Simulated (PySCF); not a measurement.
# BNH4− (doublet): open-shell or spin-flip excitations

Aim: compute the open-shell or spin-flip excitations of BNH4− (doublet) (`[BH2-]N`).

Computed with PySCF 2.14.0 and routines of our own; the level stands in each step. Atoms count from 0.

## 1. The starting structure

6 atoms, charge -1, multiplicity 2; geometry from: GFN2-xTB.

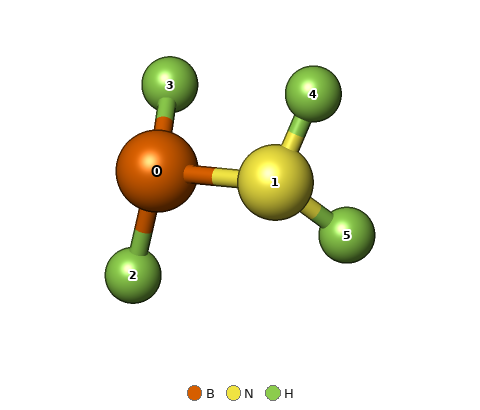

The starting geometry (boron orange, nitrogen yellow, hydrogen green).

## 2. Open-shell or spin-flip excitations: unrestricted TDDFT CAM-B3LYP/def2-SVPD in tetrahydrofuran

Job settings and geometry (Å):

```
{"job": {"kind": "uabs", "xc": "CAM-B3LYP", "basis": "def2-SVPD", "nstates": 10, "tda": false, "solvent": "tetrahydrofuran", "pol": false}, "charge": -1, "multiplicity": 2}
B     -0.740805     0.094710     0.327058
N      0.824673    -0.062836     0.333736
H     -1.300528    -1.016935     0.214111
H     -1.156966     0.893775    -0.572117
H      1.237517     0.827945     0.054543
H      1.139232    -0.734669    -0.378906
```

Method: unrestricted TDDFT CAM-B3LYP/def2-SVPD, vertical, IEF-PCM tetrahydrofuran (non-equilibrium linear response), core orbitals frozen in the response.

On the command line:

```bash
$ OMP_NUM_THREADS=1 python excited_run.py task.json out
```

One launch serves the whole session: the jobs run in the order shown.

Log:

```text
coarse grid: 4632 points
cycle   1  E = -81.8841632370  dE = -2.320e-01  |g| = 3.028e-01  |ddm| = 1.888e+00
cycle   2  E = -81.8906627971  dE = -6.500e-03  |g| = 3.378e-01  |ddm| = 2.638e+00
cycle   3  E = -81.9445689073  dE = -5.391e-02  |g| = 3.555e-02  |ddm| = 1.015e+00
cycle   4  E = -81.9453456065  dE = -7.767e-04  |g| = 1.238e-02  |ddm| = 1.781e-01
cycle   5  E = -81.9454931872  dE = -1.476e-04  |g| = 2.417e-03  |ddm| = 1.023e-01
cycle   6  E = -81.9455060668  dE = -1.288e-05  |g| = 7.886e-04  |ddm| = 3.757e-02
cycle   7  E = -81.9455080135  dE = -1.947e-06  |g| = 2.121e-04  |ddm| = 1.997e-02
final grid: 43688 points
cycle   8  E = -81.9557224408  dE = -1.087e-05  |g| = 1.959e-03  |ddm| = 2.068e-02
cycle   9  E = -81.9557219883  dE =  4.525e-07  |g| = 2.372e-03  |ddm| = 9.560e-03
cycle  10  E = -81.9557243720  dE = -2.384e-06  |g| = 1.266e-04  |ddm| = 4.777e-03
cycle  11  E = -81.9557244045  dE = -3.250e-08  |g| = 6.493e-05  |ddm| = 1.670e-03
cycle  12  E = -81.9557244146  dE = -1.011e-08  |g| = 2.829e-05  |ddm| = 1.667e-03
cycle  13  E = -81.9557244182  dE = -3.528e-09  |g| = 7.480e-06  |ddm| = 1.378e-03
cycle  14  E = -81.9557244185  dE = -3.187e-10  |g| = 2.318e-06  |ddm| = 4.684e-04
converged SCF energy = -81.9557244185

<S^2> of the reference = 0.7523 (exact 0.7500)

Excitations
state   eV       nm        f      <S^2>   main configurations
  1   2.6562    466.8   0.03091   0.770   Ha->La 0.98
  2   3.6921    335.8   0.05207   0.775   Ha->L+1a 0.95
  3   4.6993    263.8   0.04100   0.778   Ha->L+2a 0.80
  4   4.9044    252.8   0.02963   0.830   Hb->Lb 0.58, Ha->L+3a 0.18, Hb->L+1b 0.11
  5   4.9196    252.0   0.04046   0.791   Ha->L+3a 0.71, Hb->Lb 0.11, Ha->L+2a 0.08
  6   5.2773    234.9   0.01750   0.785   Ha->L+4a 0.58, Ha->L+5a 0.16, Ha->L+6a 0.15
  7   5.4077    229.3   0.07773   0.986   Ha->L+5a 0.61, Ha->L+4a 0.20
  8   5.7110    217.1   0.01746   1.943   Hb->L+1b 0.47, Hb->Lb 0.10, Ha->L+5a 0.09, H-1b->Lb 0.09
  9   5.7421    215.9   0.00620   0.887   Ha->L+6a 0.72, Ha->L+4a 0.09
 10   6.0751    204.1   0.09638   0.836   Ha->L+7a 0.75, H-1a->La 0.14
```

Wall time 4.8 s (1 thread of Arm Neoverse V1, shared host); peak memory 0.32 GiB.

In short:

```csv
quantity,value
⟨S²⟩,0.752
```

Löwdin spin populations:

```csv
atom,value (e)
B0,0.69
N1,0.11
H2,0.08
H3,0.10
H4,0.00
H5,0.02
```

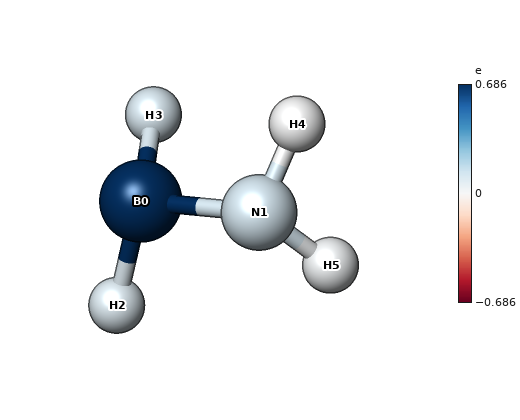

Löwdin spin populations, as colours on the atoms.

With diffuse functions Löwdin's scheme smears the spin, so small populations can have the wrong sign.

## 3. Open-shell or spin-flip excitations: unrestricted TDDFT CAM-B3LYP/def2-SVPD

Job settings and geometry (Å):

```
{"job": {"kind": "uabs", "xc": "CAM-B3LYP", "basis": "def2-SVPD", "nstates": 10, "tda": false}, "charge": -1, "multiplicity": 2}
B     -0.740805     0.094710     0.327058
N      0.824673    -0.062836     0.333736
H     -1.300528    -1.016935     0.214111
H     -1.156966     0.893775    -0.572117
H      1.237517     0.827945     0.054543
H      1.139232    -0.734669    -0.378906
```

With the program's defaults for keys left out, this is: unrestricted TDDFT CAM-B3LYP/def2-SVPD, vertical, gas phase, core orbitals frozen in the response.

Log:

```text
coarse grid: 4632 points
cycle   1  E = -81.7863824972  dE = -1.344e-01  |g| = 3.170e-01  |ddm| = 1.874e+00
cycle   2  E = -81.7874539901  dE = -1.071e-03  |g| = 3.742e-01  |ddm| = 4.460e+00
cycle   3  E = -81.8553053228  dE = -6.785e-02  |g| = 3.621e-02  |ddm| = 1.543e+00
cycle   4  E = -81.8561088637  dE = -8.035e-04  |g| = 1.388e-02  |ddm| = 1.471e-01
cycle   5  E = -81.8562843889  dE = -1.755e-04  |g| = 2.834e-03  |ddm| = 2.694e-01
cycle   6  E = -81.8563035479  dE = -1.916e-05  |g| = 9.645e-04  |ddm| = 9.472e-02
cycle   7  E = -81.8563079988  dE = -4.451e-06  |g| = 3.736e-04  |ddm| = 6.957e-02
final grid: 43688 points
cycle   8  E = -81.8665628849  dE = -1.145e-05  |g| = 1.984e-03  |ddm| = 2.993e-02
cycle   9  E = -81.8665625898  dE =  2.951e-07  |g| = 2.447e-03  |ddm| = 1.690e-02
cycle  10  E = -81.8665651935  dE = -2.604e-06  |g| = 1.826e-04  |ddm| = 5.470e-03
cycle  11  E = -81.8665653162  dE = -1.227e-07  |g| = 9.967e-05  |ddm| = 7.824e-03
cycle  12  E = -81.8665653702  dE = -5.399e-08  |g| = 5.674e-05  |ddm| = 7.893e-03
cycle  13  E = -81.8665653939  dE = -2.373e-08  |g| = 1.359e-05  |ddm| = 7.347e-03
cycle  14  E = -81.8665653954  dE = -1.478e-09  |g| = 3.954e-06  |ddm| = 1.894e-03
cycle  15  E = -81.8665653954  dE = -9.192e-11  |g| = 9.416e-07  |ddm| = 3.276e-04
converged SCF energy = -81.8665653954

Static polarisability (au): isotropic 52.537, principal 46.330 48.973 62.309

<S^2> of the reference = 0.7526 (exact 0.7500)

Excitations
state   eV       nm        f      <S^2>   main configurations
  1   1.8113    684.5   0.01342   0.768   Ha->La 0.99
  2   2.9622    418.6   0.05997   0.781   Ha->L+1a 0.96
  3   3.9473    314.1   0.00156   0.788   Ha->L+2a 0.95
  4   4.4262    280.1   0.04076   0.795   Ha->L+3a 0.93
  5   4.6456    266.9   0.01438   1.309   Hb->Lb 0.52, Ha->L+4a 0.33
  6   4.6906    264.3   0.01795   0.865   Ha->L+4a 0.55, Hb->Lb 0.24, Ha->L+5a 0.10
  7   4.8287    256.8   0.08264   0.790   Ha->L+5a 0.83
  8   5.1247    241.9   0.00518   1.921   H-1a->La 0.42, Hb->L+1b 0.31
  9   5.1669    240.0   0.01268   0.846   Ha->L+6a 0.87
 10   5.4053    229.4   0.02020   0.802   Hb->L+1b 0.39, H-1a->La 0.39
```

It took 5.3 s on 1 thread of Arm Neoverse V1, shared host; peak memory 0.32 GiB.

Warnings kept with the result: the highest occupied orbital has positive energy: the anion is not bound at this level.

Key values:

```csv
quantity,value
⟨S²⟩,0.753
```

## 4. Open-shell or spin-flip excitations: unrestricted TDDFT CAM-B3LYP/cc-pVTZ

Job settings and geometry (Å):

```
{"job": {"kind": "uabs", "xc": "CAM-B3LYP", "basis": "cc-pVTZ", "nstates": 4, "tda": false, "grid": 4}, "charge": -1, "multiplicity": 2}
B     -0.740805     0.094710     0.327058
N      0.824673    -0.062836     0.333736
H     -1.300528    -1.016935     0.214111
H     -1.156966     0.893775    -0.572117
H      1.237517     0.827945     0.054543
H      1.139232    -0.734669    -0.378906
```

Level: unrestricted TDDFT CAM-B3LYP/cc-pVTZ, vertical, gas phase, core orbitals frozen in the response.

Log:

```text
coarse grid: 4632 points
cycle   1  E = -81.8748467812  dE = -1.208e-01  |g| = 3.391e-01  |ddm| = 3.224e+00
cycle   2  E = -81.8791142843  dE = -4.268e-03  |g| = 3.879e-01  |ddm| = 1.430e+00
cycle   3  E = -81.9467990311  dE = -6.768e-02  |g| = 3.721e-02  |ddm| = 6.450e-01
cycle   4  E = -81.9475299096  dE = -7.309e-04  |g| = 1.512e-02  |ddm| = 1.020e-01
cycle   5  E = -81.9476848303  dE = -1.549e-04  |g| = 2.520e-03  |ddm| = 3.258e-02
cycle   6  E = -81.9476950217  dE = -1.019e-05  |g| = 8.732e-04  |ddm| = 1.016e-02
cycle   7  E = -81.9476966991  dE = -1.677e-06  |g| = 2.782e-04  |ddm| = 4.831e-03
final grid: 118816 points
cycle   8  E = -81.9482702400  dE = -1.810e-05  |g| = 2.333e-03  |ddm| = 1.947e-02
cycle   9  E = -81.9482694300  dE =  8.099e-07  |g| = 2.806e-03  |ddm| = 7.102e-03
cycle  10  E = -81.9482724470  dE = -3.017e-06  |g| = 1.062e-04  |ddm| = 3.751e-03
cycle  11  E = -81.9482724571  dE = -1.007e-08  |g| = 5.532e-05  |ddm| = 4.787e-04
cycle  12  E = -81.9482724599  dE = -2.770e-09  |g| = 1.518e-05  |ddm| = 1.894e-04
cycle  13  E = -81.9482724603  dE = -4.842e-10  |g| = 4.403e-06  |ddm| = 9.702e-05
converged SCF energy = -81.9482724603

Static polarisability (au): isotropic 37.217, principal 32.743 38.568 40.338

<S^2> of the reference = 0.7524 (exact 0.7500)

Excitations
state   eV       nm        f      <S^2>   main configurations
  1   2.6596    466.2   0.01166   0.798   Ha->La 0.97
  2   4.2595    291.1   0.00674   0.805   Ha->L+1a 0.96
  3   4.8311    256.6   0.01463   0.812   Ha->L+2a 0.86, Hb->Lb 0.09
  4   4.9281    251.6   0.00594   0.983   Hb->Lb 0.83, Ha->L+2a 0.10
```

Wall time 10 s (1 thread of Arm Neoverse V1, shared host); peak memory 0.5 GiB.

Warnings kept with the result: the highest occupied orbital has positive energy: the anion is not bound at this level.

Key values:

```csv
quantity,value
⟨S²⟩,0.752
```

## 5. Summary of results

```
                                                                                                                 quantity                        value
lowest and brightest state of nearly pure spin, of 10 (step 2, unrestricted TDDFT CAM-B3LYP/def2-SVPD in tetrahydrofuran)  2.66 eV; 6.08 eV, f = 0.096
                   lowest and brightest state of nearly pure spin, of 10 (step 3, unrestricted TDDFT CAM-B3LYP/def2-SVPD)  1.81 eV; 4.83 eV, f = 0.083
                      lowest and brightest state of nearly pure spin, of 4 (step 4, unrestricted TDDFT CAM-B3LYP/cc-pVTZ)  2.66 eV; 4.83 eV, f = 0.015
```

In words: States whose ⟨S²⟩ lies well above the reference's are mixtures of spin states, an artefact of the unrestricted response, and are left out of the summary. For an anion in the gas phase, states above the energy of detachment are held by the basis alone, so excitations and responses hang on it. The lowest state of nearly pure spin runs from 1.81 to 2.66 eV over the runs.
